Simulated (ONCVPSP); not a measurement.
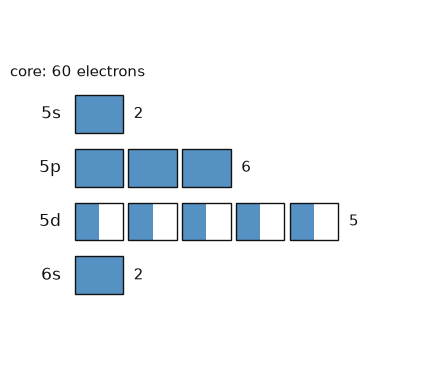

**Figure 1.** The valence shells of the reference configuration: a box for each of the 2l + 1 orbitals, shaded by the share of the shell that is filled, with the electron count at the right. The shells are those of the unaltered input.

Pseudopotential generation, with input and output: Re

- system: rhenium (Re, Z = 75), core [Kr] 4d10 4f14, reference valence 5s2 5p6 5d5 6s2, valence charge 15. (This line and the method describe the unaltered input from which the odd one was made.)
- method: ONCV potential, LDA (Perdew-Wang 92), scalar-relativistic, made with ONCVPSP 4.0.1

**Input file**
```
# ATOM AND REFERENCE CONFIGURATION
# atsym  z   nc   nv     iexc    psfile
  Re 75.00   10    4  -001012      upf
#
#   n    l    f
    1    0    2.00
    2    0    2.00
    2    1    6.00
    3    0    2.00
    3    1    6.00
    3    2   10.00
    4    0    2.00
    4    1    6.00
    4    2   10.00
    4    3   14.00
    5    0    2.00
    5    1    6.00
    5    2    5.00
    6    0    2.00
#
# PSEUDOPOTENTIAL AND OPTIMIZATION
# lmax
    2
#
#   l,   rc,      ep,       ncon, nbas, qcut
    0    1.75    0.00    5    8    5.60
    1    1.95    0.00    4   14    8.00
    2    2.30    0.00    4    9    7.40
#
# LOCAL POTENTIAL
# lloc, lpopt,  rc(5),   dvloc0
    4    5    1.15    1.00
#
# VANDERBILT-KLEINMAN-BYLANDER PROJECTORs
# l, nproj, debl
    0    2    3.80
    1    1    3.80
    2    1    3.30
#
# MODEL CORE CHARGE
# icmod, fcfact, rcfact
    1    0.30    0.00
#
# LOG DERIVATIVE ANALYSIS
# epsh1, epsh2, depsh
   -5.00    5.00    0.04
#
# OUTPUT GRID
# rlmax, drl
    6.00    0.01
#
# TEST CONFIGURATIONS
# ncnf
    4
# nvcnf
#   n    l    f
    4
    5    0    2.00
    5    1    6.00
    5    2    5.00
    6    0    1.00
#
    4
    5    0    2.00
    5    1    6.00
    5    2    5.00
    6    0    0.00
#
    4
    5    0    2.00
    5    1    6.00
    5    2    4.00
    6    0    0.00
#
    4
    5    0    1.00
    5    1    6.00
    5    2    5.00
    6    0    2.00
#
```

Hardware: 1 CPU thread, shared host.

Run as:
```bash
oncvpsp.x < Re.dat > Re.out
```

**Log (extracts)**
```
ONCVPSP  (Optimized Norm-Conservinng Vanderbilt PSeudopotential)
scalar-relativistic version 4.0.1

ONCVPSP  (Optimized Norm-Conservinng Vanderbilt PSeudopotential)
scalar-relativistic version 4.0.1 03/01/2019

While it is not required under the terms of the GNU GPL, it is
suggested that you cite D. R. Hamann, Phys. Rev. B 88, 085117 (2013)
in any publication utilizing these pseudopotentials.

test_data: must have ncon+2 <= nbas <= ncon+5, l=   1
ERROR: test_data found   1 ERROR; stopping
```

**What the run reported**

```tsv
quantity	value
outcome	refused by the program
```

**Diagnosis**

One thing in this input was made wrong on purpose: nbas of l = 1 set to 14. The generator stopped with the message “test_data: must have ncon+2 <= nbas <= ncon+5, l= 1”.

The ONCVPSP run behind this lasted 0.01 s of wall time on one thread (processor not recorded).
